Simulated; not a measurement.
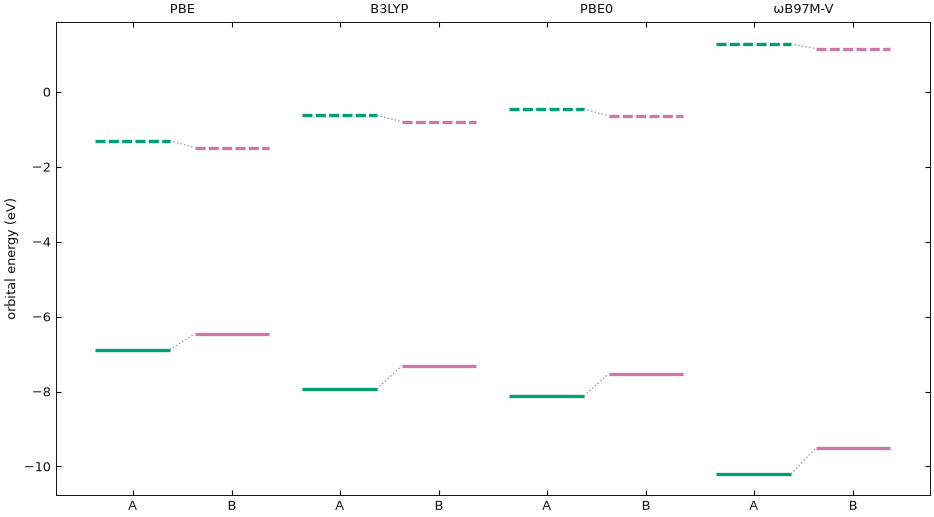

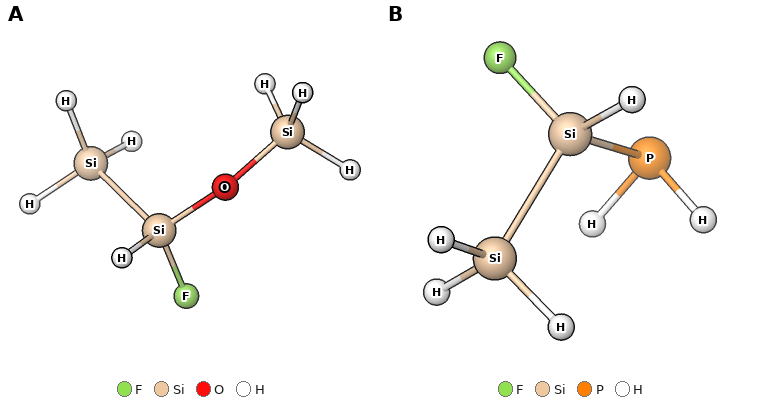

One change: A, Si₃H₇OF (SMILES F[Si@H]([SiH3])O[SiH3]), becomes B, Si₂PH₆F (SMILES F[Si@@H]([SiH3])P). SiH₃O (bound through O) on Si is replaced by PH₂. HOMO (solid) and LUMO (dashed) computed in def2-TZVPP at PBE0-D4/def2-TZVP geometries, both minima by their frequencies, gas phase. Empty levels above zero depend strongly on the basis.

### What does the change do to HOMO and LUMO?

PBE: the HOMO rises by 0.43 eV, the LUMO falls by 0.19 eV, and the separation goes from 5.59 to 4.97 eV. B3LYP: the HOMO rises by 0.62 eV, the LUMO falls by 0.17 eV, and the separation goes from 7.30 to 6.52 eV. PBE0: the HOMO rises by 0.60 eV, the LUMO falls by 0.19 eV, and the separation goes from 7.67 to 6.88 eV. ωB97M-V: the HOMO rises by 0.70 eV, the LUMO falls by 0.12 eV, and the separation goes from 11.48 to 10.66 eV.

### Do the functionals agree on the effect?

They agree on the direction for both levels; the HOMO shift lies between 0.43 and 0.70 eV and the LUMO shift between −0.19 and −0.12 eV, while the separations themselves differ by up to 5.9 eV between functionals.

Caveats: one conformer of each flexible molecule.
